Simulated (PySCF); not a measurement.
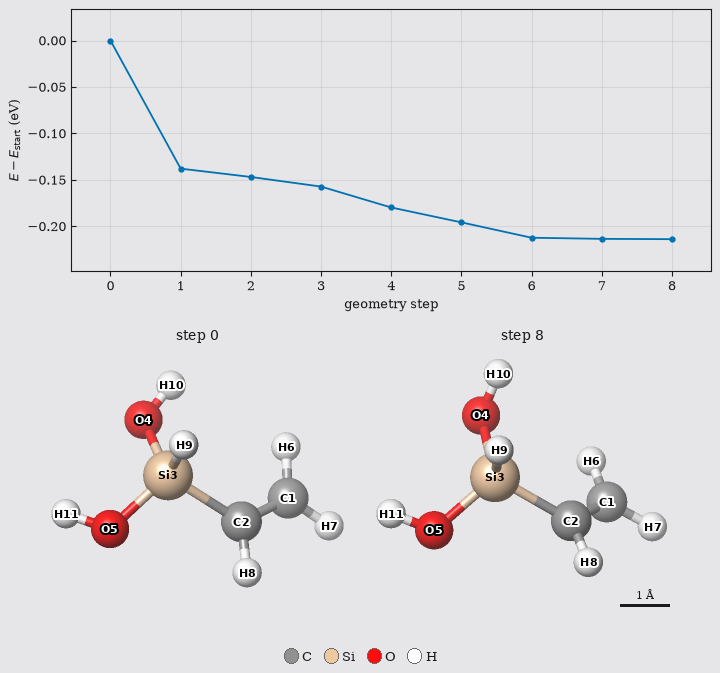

First and last geometry of a relaxation of C₂H₆O₂Si, with the history of the run. The picture is a ball-and-stick view, seen at a tilt.

The start comes from GFN2-xTB. Its atoms were then displaced at random by about 0.01 Å.

Level of theory: PBE0-D3(BJ)/def2-SVP geometry optimisation, gas phase (PySCF). 

Read the history and describe the run.

It converged. H6 moves most after the best rigid fit: 0.63 Å. By element the largest moves are H 0.63 Å, O 0.31 Å, C 0.20 Å, Si 0.07 Å. Some distances before and after: Si3–O4 1.605 → 1.667 Å, C2–Si3 1.894 → 1.854 Å, Si3–O5 1.620 → 1.655 Å, C1–H7 1.075 → 1.096 Å. Among the angles between lasting bonds that change: Si3–O4–H10 122.8° → 116.4°, C1–C2–Si3 126.5° → 121.0°, C1–C2–H8 115.6° → 118.8°. Among other motions, groups turn about Si3–O4 by about 35°, C2–Si3 by about 30°, Si3–O5 by about 25°. After 8 geometry steps the energy has fallen by 0.214 eV. Cost: 32 s on 1 thread of Arm Neoverse V1, with other jobs on the host.
